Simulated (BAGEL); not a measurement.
# Si2H3F3 (SMILES F[Si](F)(F)[SiH3]) at 3 levels

We compute a comparison of 3 runs (B3LYP/cc-pVDZ, PBE0/cc-pVDZ, RI-MP2/cc-pVDZ) of Si2H3F3. 

Program for the calculation: BAGEL 1.2.2.

1 further run of the same task is left out (it didn't finish). Runs told in other sessions of the task aren't counted.

### Step 1. The molecule

Si2H3F3: 8 atoms, total charge 0, spin state singlet. As SMILES, `F[Si](F)(F)[SiH3]`. Geometry: relaxed at PBE0-D4/def2-TZVP.

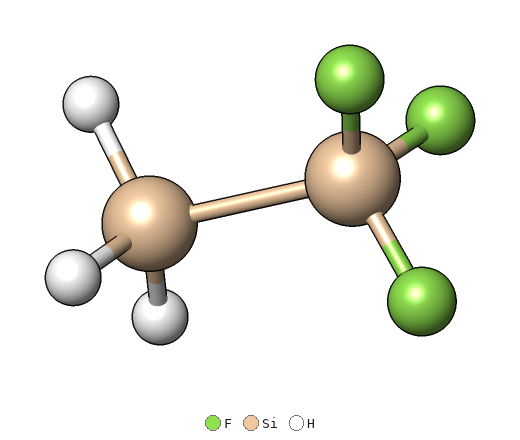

The structure, seen from a chosen angle (fluorine green, silicon light orange, hydrogen white).

### Step 2. The energy at B3LYP/cc-pVDZ (density fitting with qzvpp-jkfit) (run 1)

The input, input.json:

```json
{ "bagel" : [

{
  "title" : "molecule",
  "basis" : "cc-pvdz.json",
  "df_basis" : "qzvpp-jkfit",
  "angstrom" : "true",
  "geometry" : [
    { "atom" : "F", "xyz" : [    1.310500,   -1.060500,    1.504800 ] },
    { "atom" : "Si", "xyz" : [    0.534400,   -0.990500,    0.128500 ] },
    { "atom" : "F", "xyz" : [   -0.479300,   -2.204500,    0.107900 ] },
    { "atom" : "F", "xyz" : [    1.595600,   -1.255900,   -1.013900 ] },
    { "atom" : "Si", "xyz" : [   -0.550700,    1.050400,   -0.152600 ] },
    { "atom" : "H", "xyz" : [   -1.525600,    1.227900,    0.951900 ] },
    { "atom" : "H", "xyz" : [    0.460600,    2.135800,   -0.122800 ] },
    { "atom" : "H", "xyz" : [   -1.253300,    1.040400,   -1.459500 ] }
  ]
},
{
  "title" : "ks",
  "xc_func" : "b3lyp"
},
{
  "title" : "print",
  "file" : "orbitals.molden",
  "orbitals" : "true"
}

]}
```

The basis set cc-pVDZ is read from a file made from the Basis Set Exchange's data (not shown).

On the command line:

```bash
$ BAGEL_NUM_THREADS=1 BAGEL input.json > input.out
```

Standard output:

```text
* using 1 threads per process

  ===============================================================
  ===============================================================

  *** Geometry ***

  { "atom" : "F", "xyz" : [      2.476486,     -2.004055,      2.843660 ] },
  { "atom" : "Si", "xyz" : [      1.009870,     -1.871774,      0.242830 ] },
  { "atom" : "F", "xyz" : [     -0.905746,     -4.165901,      0.203901 ] },
  { "atom" : "F", "xyz" : [      3.015247,     -2.373307,     -1.915993 ] },
  { "atom" : "Si", "xyz" : [     -1.040672,      1.984968,     -0.288372 ] },
  { "atom" : "H", "xyz" : [     -2.882966,      2.320395,      1.798830 ] },
  { "atom" : "H", "xyz" : [      0.870408,      4.036077,     -0.232058 ] },
  { "atom" : "H", "xyz" : [     -2.368394,      1.966071,     -2.758055 ] },

  Number of auxiliary basis functions:      541

  Since a DF basis is specified, we compute 2- and 3-index integrals:
    o Being stored without compression. Storage requirement is 0.037 GB

  Number of basis functions:       93
  Number of electrons      :       58

    * METHOD: MOLECULE                             0.31

  *** Kohn-Sham DFT ***

    * Removing 14065 points whose weight is below 1.00e-10
    * Grid points: 105183

  === Nuclear Repulsion ===
   316.5165101829

       - DIIS with orbital gradients will be used.

  === KS iteration (b3lyp / cc-pvdz.json) ===
      0       -843.30753336          0.10438075           0.48
      1       -737.80164129          0.09993883           0.47
      2       -721.37519043          0.16626746           0.46
      3       -852.73281537          0.08949966           0.46
      4       -862.18235838          0.07743136           0.49
      5       -863.99110739          0.07337026           0.48
      6       -863.15074586          0.07694954           0.48
      7       -738.88173254          0.09570563           0.49
      8       -869.07284226          0.08361548           0.46
      9       -862.47773242          0.08120360           0.46
     10       -863.62356967          0.07942031           0.46
     11       -862.36385965          0.07904447           0.47
     12       -864.67305370          0.07475376           0.49
     13       -740.43187070          0.10219651           0.49
     14       -865.55897097          0.08185239           0.49
     15       -864.29518742          0.08147970           0.48
     16       -863.33312408          0.07805822           0.48
     17       -864.59816699          0.07496985           0.47
     18       -878.90462987          0.03698921           0.47
     19       -842.95525921          0.18668215           0.49
     20       -879.09552940          0.03953857           0.50
     21       -880.49813911          0.00484096           0.50
     22       -880.50664290          0.00400334           0.49
     23       -880.52229115          0.00054914           0.48
     24       -880.52257104          0.00013177           0.45
     25       -880.52258341          0.00002545           0.48
     26       -880.52258395          0.00001138           0.48
     27       -880.52258407          0.00000319           0.50
     28       -880.52258408          0.00000140           0.50
     29       -880.52258408          0.00000034           0.51
     30       -880.52258408          0.00000014           0.48
     31       -880.52258408          0.00000003           0.47
     32       -880.52258408          0.00000001           0.49
    * SCF iteration converged.

    * Permanent dipole moment:
           (    0.378194,    -0.711671,     0.097876) a.u.

    * METHOD: KS                                  16.37

    * METHOD: PRINT                                0.01

  ===============================================================
```

Wall time 17 s (1 thread of Arm Neoverse V2, shared host); peak memory 0.49 GiB.

### Step 3. A single-point energy at PBE0/cc-pVDZ (density fitting with qzvpp-jkfit) (run 2)

The input, job.json:

```json
{ "bagel" : [

{
  "title" : "molecule",
  "basis" : "cc-pvdz.json",
  "df_basis" : "qzvpp-jkfit",
  "angstrom" : true,
  "geometry" : [
    { "atom" : "F", "xyz" : [    1.310500,   -1.060500,    1.504800 ] },
    { "atom" : "Si", "xyz" : [    0.534400,   -0.990500,    0.128500 ] },
    { "atom" : "F", "xyz" : [   -0.479300,   -2.204500,    0.107900 ] },
    { "atom" : "F", "xyz" : [    1.595600,   -1.255900,   -1.013900 ] },
    { "atom" : "Si", "xyz" : [   -0.550700,    1.050400,   -0.152600 ] },
    { "atom" : "H", "xyz" : [   -1.525600,    1.227900,    0.951900 ] },
    { "atom" : "H", "xyz" : [    0.460600,    2.135800,   -0.122800 ] },
    { "atom" : "H", "xyz" : [   -1.253300,    1.040400,   -1.459500 ] }
  ]
},
{ "title" : "ks", "xc_func" : "pbe0" },
{ "title" : "print", "file" : "orbitals.molden", "orbitals" : true }

]}
```

The basis set cc-pVDZ is read from a file made from the Basis Set Exchange's data (not shown).

On the command line:

```bash
$ BAGEL_NUM_THREADS=1 BAGEL job.json > job.out
```

Standard output:

```text
* using 1 threads per process

  ===============================================================
  ===============================================================

  *** Geometry ***

  { "atom" : "F", "xyz" : [      2.476486,     -2.004055,      2.843660 ] },
  { "atom" : "Si", "xyz" : [      1.009870,     -1.871774,      0.242830 ] },
  { "atom" : "F", "xyz" : [     -0.905746,     -4.165901,      0.203901 ] },
  { "atom" : "F", "xyz" : [      3.015247,     -2.373307,     -1.915993 ] },
  { "atom" : "Si", "xyz" : [     -1.040672,      1.984968,     -0.288372 ] },
  { "atom" : "H", "xyz" : [     -2.882966,      2.320395,      1.798830 ] },
  { "atom" : "H", "xyz" : [      0.870408,      4.036077,     -0.232058 ] },
  { "atom" : "H", "xyz" : [     -2.368394,      1.966071,     -2.758055 ] },

  Number of auxiliary basis functions:      541

  Since a DF basis is specified, we compute 2- and 3-index integrals:
    o Being stored without compression. Storage requirement is 0.037 GB

  Number of basis functions:       93
  Number of electrons      :       58

    * METHOD: MOLECULE                             0.28

  *** Kohn-Sham DFT ***

    * Removing 14065 points whose weight is below 1.00e-10
    * Grid points: 105183

  === Nuclear Repulsion ===
   316.5165101829

       - DIIS with orbital gradients will be used.

  === KS iteration (pbe0 / cc-pvdz.json) ===
      0       -842.82362200          0.10423193           0.48
      1       -737.85183822          0.10167035           0.48
      2       -722.73213937          0.15106106           0.48
      3       -854.53868617          0.08571590           0.47
      4       -863.01805910          0.07325077           0.49
      5       -864.62000143          0.07102311           0.48
      6       -863.84080633          0.07442262           0.48
      7       -739.30031150          0.09969041           0.48
      8       -869.06908067          0.07853973           0.50
      9       -863.71149017          0.07894008           0.50
     10       -864.29828262          0.07772862           0.50
     11       -865.30142158          0.07707957           0.51
     12       -863.49058519          0.07521375           0.48
     13       -739.72777734          0.10355609           0.47
     14       -867.59919572          0.07641071           0.48
     15       -865.86203218          0.07227720           0.49
     16       -870.43791109          0.08873743           0.49
     17       -864.05931264          0.07394309           0.50
     18       -864.62421989          0.07266165           0.50
     19       -740.87171402          0.10456206           0.49
     20       -863.67396348          0.07734888           0.49
     21       -866.67990021          0.08150386           0.48
     22       -871.98779077          0.06704002           0.47
     23       -877.25121008          0.04390181           0.50
     24       -870.31778516          0.06280452           0.50
     25       -862.08089879          0.12344485           0.49
     26       -879.82151964          0.01074462           0.50
     27       -879.94787666          0.00316367           0.49
     28       -879.95396810          0.00165077           0.47
     29       -879.95585453          0.00100271           0.49
     30       -879.95680708          0.00009607           0.47
     31       -879.95681532          0.00001127           0.50
     32       -879.95681540          0.00000422           0.51
     33       -879.95681541          0.00000218           0.50
     34       -879.95681542          0.00000044           0.49
     35       -879.95681542          0.00000006           0.49
     36       -879.95681542          0.00000006           0.48
     37       -879.95681542          0.00000001           0.48
     38       -879.95681542          0.00000000           0.50
    * SCF iteration converged.

    * Permanent dipole moment:
           (    0.385494,    -0.725420,     0.099769) a.u.

    * METHOD: KS                                  19.60

    * METHOD: PRINT                                0.01

  ===============================================================
```

Wall time 20 s (1 thread of Arm Neoverse V2, shared host); peak memory 0.49 GiB.

### Step 4. A single-point energy at RI-MP2/cc-pVDZ (density fitting with qzvpp-jkfit) (run 3)

The input, job.json:

```json
{ "bagel": [

{
  "title": "molecule",
  "basis": "cc-pvdz.json",
  "df_basis": "qzvpp-jkfit",
  "angstrom": "true",
  "geometry": [
    { "atom": "F", "xyz": [    1.310500,   -1.060500,    1.504800 ] },
    { "atom": "Si", "xyz": [    0.534400,   -0.990500,    0.128500 ] },
    { "atom": "F", "xyz": [   -0.479300,   -2.204500,    0.107900 ] },
    { "atom": "F", "xyz": [    1.595600,   -1.255900,   -1.013900 ] },
    { "atom": "Si", "xyz": [   -0.550700,    1.050400,   -0.152600 ] },
    { "atom": "H", "xyz": [   -1.525600,    1.227900,    0.951900 ] },
    { "atom": "H", "xyz": [    0.460600,    2.135800,   -0.122800 ] },
    { "atom": "H", "xyz": [   -1.253300,    1.040400,   -1.459500 ] }
  ]
},
{ "title": "hf" },
{ "title": "mp2", "ncore": 13 }

]}
```

The basis set cc-pVDZ is read from a file made from the Basis Set Exchange's data (not shown).

On the command line:

```bash
$ BAGEL_NUM_THREADS=1 BAGEL job.json > job.out
```

Standard output:

```text
* using 1 threads per process

  ===============================================================
  ===============================================================

  *** Geometry ***

  { "atom" : "F", "xyz" : [      2.476486,     -2.004055,      2.843660 ] },
  { "atom" : "Si", "xyz" : [      1.009870,     -1.871774,      0.242830 ] },
  { "atom" : "F", "xyz" : [     -0.905746,     -4.165901,      0.203901 ] },
  { "atom" : "F", "xyz" : [      3.015247,     -2.373307,     -1.915993 ] },
  { "atom" : "Si", "xyz" : [     -1.040672,      1.984968,     -0.288372 ] },
  { "atom" : "H", "xyz" : [     -2.882966,      2.320395,      1.798830 ] },
  { "atom" : "H", "xyz" : [      0.870408,      4.036077,     -0.232058 ] },
  { "atom" : "H", "xyz" : [     -2.368394,      1.966071,     -2.758055 ] },

  Number of auxiliary basis functions:      541

  Since a DF basis is specified, we compute 2- and 3-index integrals:
    o Being stored without compression. Storage requirement is 0.037 GB

  Number of basis functions:       93
  Number of electrons      :       58

    * METHOD: MOLECULE                             0.29

  *** RHF ***

  === Nuclear Repulsion ===
   316.5165101829

      * DIIS with orbital gradients will be used.

  === RHF iteration (cc-pvdz.json) ===
      0       -877.82345603          0.01477183           0.13
      1       -878.01043680          0.00975904           0.13
      2       -878.10783258          0.00111018           0.13
      3       -878.10944525          0.00017500           0.12
      4       -878.10948077          0.00003890           0.12
      5       -878.10948337          0.00000684           0.13
      6       -878.10948347          0.00000139           0.13
      7       -878.10948348          0.00000023           0.13
      8       -878.10948348          0.00000009           0.12
      9       -878.10948348          0.00000003           0.12
     10       -878.10948348          0.00000001           0.12
    * SCF iteration converged.

    * Permanent dipole moment:
           (    0.447560,    -0.842244,     0.115846) a.u.

    * METHOD: HF                                   1.59

  *** RHF ***

  === Nuclear Repulsion ===
   316.5165101829

      * DIIS with orbital gradients will be used.

  === RHF iteration (cc-pvdz.json) ===
      0       -878.10948348          0.00000000           0.12
    * SCF iteration converged.

    * Permanent dipole moment:
           (    0.447560,    -0.842244,     0.115846) a.u.

  === DF-MP2 calculation ===

    * freezing 13 orbitals
    * 3-index integral transformation done
    * assembly done

      MP2 correlation energy:   -0.7492266479      0.07

      MP2 total energy:       -878.8587101255

    * METHOD: MP2                                  0.33

  ===============================================================
```

Run time: 2.4 s. Hardware: 1 thread of Arm Neoverse V2, shared host; peak memory 0.15 GiB.

### Step 5. The series

| run | level | frozen core orbitals | energy (Eh) | dipole moment (D) | HOMO energy (eV) | LUMO energy (eV) | wall time |
| --- | --- | --- | --- | --- | --- | --- | --- |
| 1 | B3LYP/cc-pVDZ (density fitting with qzvpp-jkfit) | – | -880.522584 | 2.06 | -9.05 | -0.17 | 17 s |
| 2 | PBE0/cc-pVDZ (density fitting with qzvpp-jkfit) | – | -879.956815 | 2.10 | -9.31 | -0.04 | 20 s |
| 3 | RI-MP2/cc-pVDZ (density fitting with qzvpp-jkfit) | 13 | -878.858710 | – | – | – | 2.4 s |

### Step 6. Results

```
                                           quantity          value
                                run 3: total energy  -878.85871 Eh
run 3: correlation energy (13 core orbitals frozen)     -749.2 mEh
```

**Reading.** Totals of different functionals can't be ranked against each other. All runs together took 40 s, the longest 20 s.
